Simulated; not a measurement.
## Geometry relaxation, with input and output: BNH₄F (part 1 of 2)

BNH₄F, multiplicity 2, computed with UKS PBE0-D4/def2-SVP.

The input holds or restrains some coordinates. It belongs to a series of runs on one base structure; here: pulled along the bonds that form and break, towards end A. Figures and captions count atoms from 1; the log counts them from 0 in places.

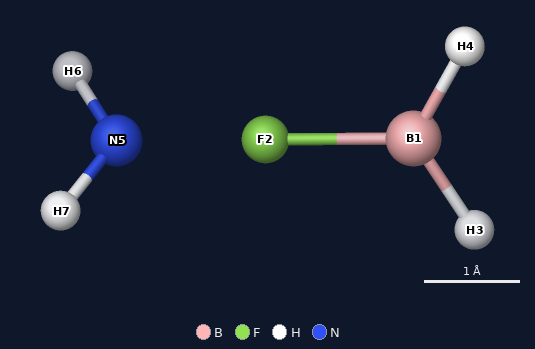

The input geometry (ball-and-stick view, seen on its broad side; atoms are numbered from 1 in the order of the input). Bond lengths as drawn: B–F 1.57 Å, B–H 1.19 Å and H–N 1.06 Å.

Results in brief:

- outcome: converged under the restraints of the input
- total energy: −4937.6657 eV
- mean-field energy: −4937.6187 eV
- ⟨S²⟩: 0.753
- largest force (length of the vector) at the end, held atoms and coordinates included: 0.408 eV/Å
- hardware: 1 thread of Arm Neoverse V2, 24 GiB of memory available, shared host
- wall time: 51 s
- peak memory: 0.14 GiB

Input:
```yaml
crystal:
  periodic: [false, false, false]
  atoms:
    - { symbol: B, position_ang: [0.0, 0.0, 0.0] }
    - { symbol: F, position_ang: [0.0, 0.0, 1.57] }
    - { symbol: H, position_ang: [1.0305, 0.0, -0.595] }
    - { symbol: H, position_ang: [-1.0305, 0.0, -0.595] }
    - { symbol: "N", position_ang: [0.0, 0.0, 3.15] }
    - { symbol: H, position_ang: [-0.496, -0.7725, 3.68] }
    - { symbol: H, position_ang: [0.496, 0.7725, 3.68] }
magnetization:
  spin_polarized: true
  initial_magnetization: 1
basis:
  gaussian: { orbitals: def2-SVP }
hamiltonian:
  xc: pbe0
  dispersion: d4
relax:
  f_tol: 0.15
  max_steps: 25
  restrain:
    - { distance: [1, 4], at: 2.48, k: 30.0 }
    - { distance: [0, 1], at: 1.32, k: 30.0 }
```

Command:
```bash
dft run input.yaml --threads 1 --pin off --max-ram 2048MiB --backend cpu --events-out ev --progress --plain --runs-dir out
```

Log:
```
The last accepted step is kept in [file] (removed where the run ends without a failure and the disk answers)
Engine: dft, aarch64-unknown-linux-gnu
Functional definition: PBE0
  parameter a = 0.25
  parameter kappa = 0.804
  parameter beta = 0.06672455060314922
  exchange = (1 - a)*pbe_x(kappa = kappa, mu = beta*pi^2/3) + a*exact_x
  correlation = pbe_c(beta = beta)
687 factors; integrals over basis functions are off by at most 3.8e-4 eV
mean field evaluation 1: about -4929.2127 eV, gradient 2.9e1 eV
mean field evaluation 2: about -4877.7502 eV, gradient 8.1e1 eV
mean field evaluation 4: about -4932.7002 eV, gradient 6.2e0 eV
mean field evaluation 8: about -4932.9669 eV, gradient 1.8e-1 eV
mean field evaluation 16: about -4932.9671 eV, gradient 7.7e-5 eV
mean field -4932.96712850 eV, -181.2831982872 hartree, gradient 3.9e-5 eV, S^2 0.754206; 1 other end points of the search recorded, 0 dependent functions left out
the calculation of the forces begins
reference -4932.96715463 eV, -181.2831992474 hartree; 13, 12 occupied and 49, 50 virtual orbitals, 687 factors
relax step   1: F+E_penalty+E_count = -4933.01368186 eV  Δ(F+E_penalty+E_count) = +0.000e0 eV  max|allowed force component| = 1.035e1 eV/Å  E_restraint = 13.08750000 eV  max|allowed force component, restraints' pulls added| = 4.485e1 eV/Å  Δτ_max = 0.0000 Å  (48 SCF iters, accepted)
  distance F 1 - N 4 = 1.5800 Å
  distance B 0 - F 1 = 1.5700 Å
these checks for a lower state are left out or cut short: starts, cluster_reference, orbital_swaps, neighbouring_geometries, increment
687 factors; integrals over basis functions are off by at most 3.8e-4 eV
mean field evaluation 32: about -4935.3942 eV, gradient 1.5e-4 eV
mean field -4935.39422297 eV, -181.3723923637 hartree, gradient 9.3e-6 eV, S^2 0.752169; 0 other end points of the search recorded, 0 dependent functions left out
[... from here on the field's lines of each further geometry are left out, up to the last ...]
relax step   2: F+E_penalty+E_count = -4935.44002804 eV  Δ(F+E_penalty+E_count) = -2.426e0 eV  max|allowed force component| = 5.054e0 eV/Å  E_restraint = 4.55273644 eV  max|allowed force component, restraints' pulls added| = 2.368e1 eV/Å  Δτ_max = 0.1991 Å  (56 SCF iters, accepted)
relax step   3: F+E_penalty+E_count = -4936.02532070 eV  Δ(F+E_penalty+E_count) = -5.853e-1 eV  max|allowed force component| = 3.775e0 eV/Å  E_restraint = 0.52687407 eV  max|allowed force component, restraints' pulls added| = 6.363e0 eV/Å  Δτ_max = 0.1967 Å  (114 SCF iters, accepted)
relax step   4: F+E_penalty+E_count = -4936.40341561 eV  Δ(F+E_penalty+E_count) = -3.781e-1 eV  max|allowed force component| = 2.302e0 eV/Å  E_restraint = 0.06969572 eV  max|allowed force component, restraints' pulls added| = 2.548e0 eV/Å  Δτ_max = 0.0983 Å  (48 SCF iters, accepted)
relax step   5: F+E_penalty+E_count = -4937.04209107 eV  Δ(F+E_penalty+E_count) = -6.387e-1 eV  max|allowed force component| = 1.768e0 eV/Å  E_restraint = 0.01261918 eV  max|allowed force component, restraints' pulls added| = 1.458e0 eV/Å  Δτ_max = 0.1500 Å  (41 SCF iters, accepted)
relax step   6: F+E_penalty+E_count = -4937.38865298 eV  Δ(F+E_penalty+E_count) = -3.466e-1 eV  max|allowed force component| = 1.788e0 eV/Å  E_restraint = 0.02210332 eV  max|allowed force component, restraints' pulls added| = 1.788e0 eV/Å  Δτ_max = 0.1945 Å  (38 SCF iters, accepted)
relax step   7: F+E_penalty+E_count = -4937.31140697 eV  Δ(F+E_penalty+E_count) = +7.725e-2 eV  max|allowed force component| = 2.499e0 eV/Å  E_restraint = 0.01171681 eV  max|allowed force component, restraints' pulls added| = 2.619e0 eV/Å  Δτ_max = 0.1909 Å  (38 SCF iters, rejected (line search))
relax step   8: F+E_penalty+E_count = -4937.52386995 eV  Δ(F+E_penalty+E_count) = -1.352e-1 eV  max|allowed force component| = 8.371e-1 eV/Å  E_restraint = 0.01068157 eV  max|allowed force component, restraints' pulls added| = 5.607e-1 eV/Å  Δτ_max = 0.0954 Å  (34 SCF iters, accepted)
relax step   9: F+E_penalty+E_count = -4937.56259964 eV  Δ(F+E_penalty+E_count) = -3.873e-2 eV  max|allowed force component| = 6.283e-1 eV/Å  E_restraint = 0.00535409 eV  max|allowed force component, restraints' pulls added| = 2.317e-1 eV/Å  Δτ_max = 0.0974 Å  (33 SCF iters, accepted)
relax step  10: F+E_penalty+E_count = -4937.58479735 eV  Δ(F+E_penalty+E_count) = -2.220e-2 eV  max|allowed force component| = 4.712e-1 eV/Å  E_restraint = 0.00336763 eV  max|allowed force component, restraints' pulls added| = 1.202e-1 eV/Å  Δτ_max = 0.0945 Å  (34 SCF iters, accepted)
relax step  11: F+E_penalty+E_count = -4937.58412953 eV  Δ(F+E_penalty+E_count) = +6.678e-4 eV  max|allowed force component| = 9.624e-1 eV/Å  E_restraint = 0.00347841 eV  max|allowed force component, restraints' pulls added| = 9.624e-1 eV/Å  Δτ_max = 0.1951 Å  (33 SCF iters, rejected (line search))
relax step  12: F+E_penalty+E_count = -4937.59827665 eV  Δ(F+E_penalty+E_count) = -1.348e-2 eV  max|allowed force component| = 4.395e-1 eV/Å  E_restraint = 0.00319400 eV  max|allowed force component, restraints' pulls added| = 3.785e-1 eV/Å  Δτ_max = 0.0939 Å  (34 SCF iters, accepted)
relax step  13: F+E_penalty+E_count = -4937.60903952 eV  Δ(F+E_penalty+E_count) = -1.076e-2 eV  max|allowed force component| = 3.546e-1 eV/Å  E_restraint = 0.00175974 eV  max|allowed force component, restraints' pulls added| = 1.546e-1 eV/Å  Δτ_max = 0.1000 Å  (34 SCF iters, accepted)
relax step  14: F+E_penalty+E_count = -4937.61409663 eV  Δ(F+E_penalty+E_count) = -5.057e-3 eV  max|allowed force component| = 3.358e-1 eV/Å  E_restraint = 0.00171625 eV  max|allowed force component, restraints' pulls added| = 1.055e-1 eV/Å  Δτ_max = 0.0812 Å  (35 SCF iters, accepted)
relax step  15: F+E_penalty+E_count = -4937.61768134 eV  Δ(F+E_penalty+E_count) = -3.585e-3 eV  max|allowed force component| = 1.266e0 eV/Å  E_restraint = 0.02501356 eV  max|allowed force component, restraints' pulls added| = 1.383e0 eV/Å  Δτ_max = 0.1951 Å  (34 SCF iters, rejected (line search))
relax step  16: F+E_penalty+E_count = -4937.61492175 eV  Δ(F+E_penalty+E_count) = -8.251e-4 eV  max|allowed force component| = 4.483e-1 eV/Å  E_restraint = 0.00208515 eV  max|allowed force component, restraints' pulls added| = 2.665e-1 eV/Å  Δτ_max = 0.0555 Å  (35 SCF iters, accepted)
relax step  17: F+E_penalty+E_count = -4937.62530982 eV  Δ(F+E_penalty+E_count) = -1.039e-2 eV  max|allowed force component| = 4.236e-1 eV/Å  E_restraint = 0.00248527 eV  max|allowed force component, restraints' pulls added| = 1.677e-1 eV/Å  Δτ_max = 0.1000 Å  (32 SCF iters, accepted)
relax step  18: F+E_penalty+E_count = -4937.63029983 eV  Δ(F+E_penalty+E_count) = -4.990e-3 eV  max|allowed force component| = 2.895e-1 eV/Å  E_restraint = 0.00177126 eV  max|allowed force component, restraints' pulls added| = 1.062e-1 eV/Å  Δτ_max = 0.0548 Å  (35 SCF iters, accepted)
relax step  19: F+E_penalty+E_count = -4937.64274589 eV  Δ(F+E_penalty+E_count) = -1.245e-2 eV  max|allowed force component| = 1.039e0 eV/Å  E_restraint = 0.02350220 eV  max|allowed force component, restraints' pulls added| = 1.106e0 eV/Å  Δτ_max = 0.1951 Å  (32 SCF iters, rejected (line search))
relax step  20: F+E_penalty+E_count = -4937.64071299 eV  Δ(F+E_penalty+E_count) = -1.041e-2 eV  max|allowed force component| = 5.415e-1 eV/Å  E_restraint = 0.00604343 eV  max|allowed force component, restraints' pulls added| = 3.617e-1 eV/Å  Δτ_max = 0.0953 Å  (33 SCF iters, accepted)
relax step  21: F+E_penalty+E_count = -4937.65096483 eV  Δ(F+E_penalty+E_count) = -1.025e-2 eV  max|allowed force component| = 4.929e-1 eV/Å  E_restraint = 0.00408934 eV  max|allowed force component, restraints' pulls added| = 3.335e-1 eV/Å  Δτ_max = 0.0964 Å  (32 SCF iters, accepted)
the calculation of the forces begins
reference -4937.61874878 eV, -181.4541421796 hartree; 13, 12 occupied and 49, 50 virtual orbitals, 688 factors
relax step  22: F+E_penalty+E_count = -4937.66567805 eV  Δ(F+E_penalty+E_count) = -1.471e-2 eV  max|allowed force component| = 3.389e-1 eV/Å  E_restraint = 0.00243530 eV  max|allowed force component, restraints' pulls added| = 1.435e-1 eV/Å  Δτ_max = 0.0956 Å  (33 SCF iters, accepted)
  distance F 1 - N 4 = 2.4925 Å
  distance B 0 - F 1 = 1.3223 Å
688 factors; integrals over basis functions are off by at most 5.2e-4 eV
mean field evaluation 224: about -4937.6187 eV, gradient 1.3e-5 eV
```

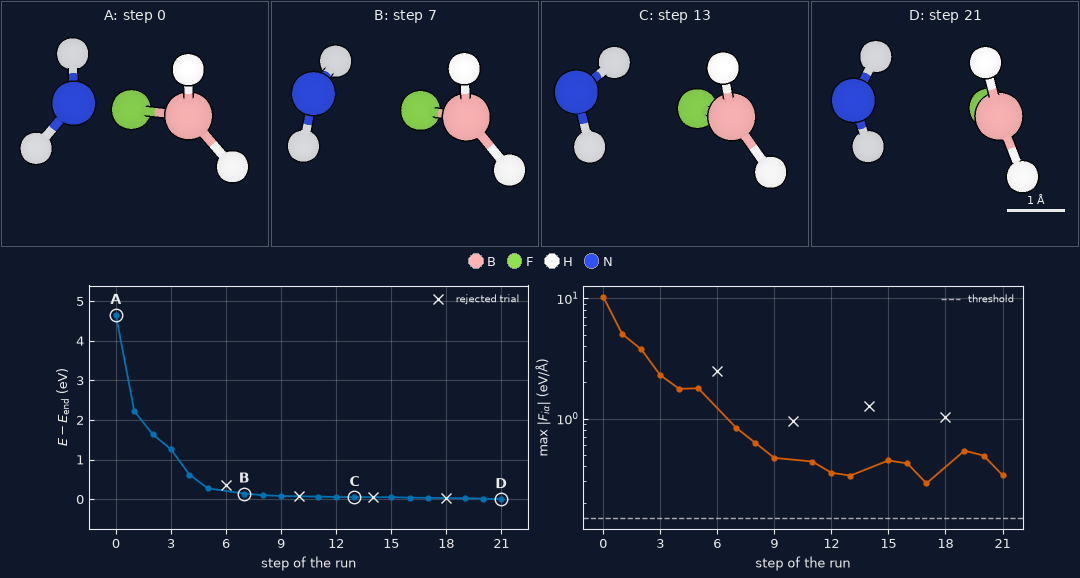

Frames of the restrained relaxation (ball-and-stick view, seen at a tilt) above the curves, on which the letters mark them (the first geometry is step 0 here and step 1 in the log).

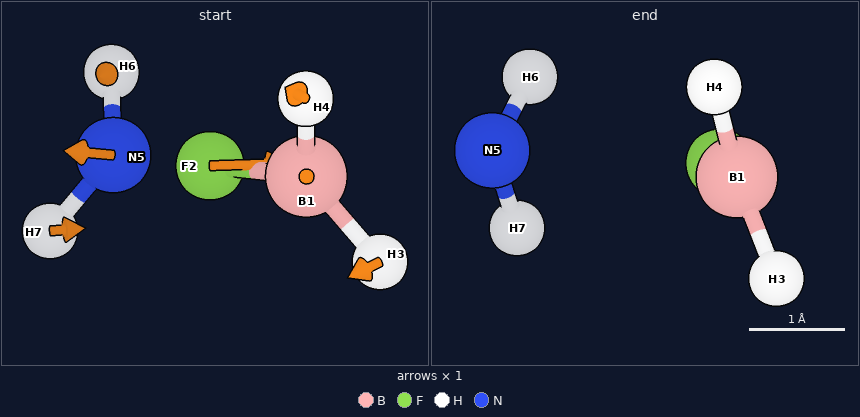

Before (left) and after (right) the restrained relaxation, at one scale (ball-and-stick view, seen at a tilt). The orange arrows give the displacements, at true length. The atom that moves furthest after the best rigid fit is F2 (0.88 Å). By element the largest moves are F 0.88 Å, N 0.61 Å, H 0.44 Å, B 0.15 Å. Among the contacts that change: B1–F2 1.570 → 1.322 Å, N5–H6 1.060 → 1.035 Å, B1–H3 1.190 → 1.211 Å. Among the angles that change: H6–N5–H7 120.0° → 100.9°, H3–B1–H4 120.0° → 125.0°, F2–B1–H3 120.0° → 117.3°. The energy falls by 4.652 eV in 21 geometry steps. Largest force component: 10 eV/Å at the start, 0.34 eV/Å at the end. The line search rejected the trial steps at points 6, 10, 14, 18 (counted from 0) and went back. (Atoms are counted from 1 in the order of the input.)

```
mean field -4937.61872437 eV, -181.4541412823 hartree, gradient 1.9e-5 eV, S^2 0.753185; 1 other end points of the search recorded, 0 dependent functions left out
the calculation of the forces begins
reference -4937.61874878 eV, -181.4541421796 hartree; 13, 12 occupied and 49, 50 virtual orbitals, 688 factors
Total energy: -4937.66570247 eV, -181.4558676956 hartree
Atom 0 at     0.056103    -0.054898     0.107790 Å, force     0.006485    -0.000099     0.078395 eV/Å
Atom 1 at     0.397036    -0.700264     1.210389 Å, force     0.126136    -0.188831    -0.338907 eV/Å
Atom 2 at     0.946502     0.461309    -0.531065 Å, force    -0.058275     0.003230     0.036854 eV/Å
Atom 3 at    -1.112155    -0.046571    -0.200366 Å, force     0.026595     0.007343    -0.008949 eV/Å
Atom 4 at    -0.343696     0.448614     3.294644 Å, force     0.031752     0.045188     0.285249 eV/Å
Atom 5 at    -0.615120    -0.527864     3.506534 Å, force     0.002404     0.119950    -0.029244 eV/Å
Atom 6 at     0.671330     0.419674     3.502074 Å, force    -0.135097     0.013219    -0.023399 eV/Å
Dipole moment:     0.185396    -0.237892     0.010642 e Å
```
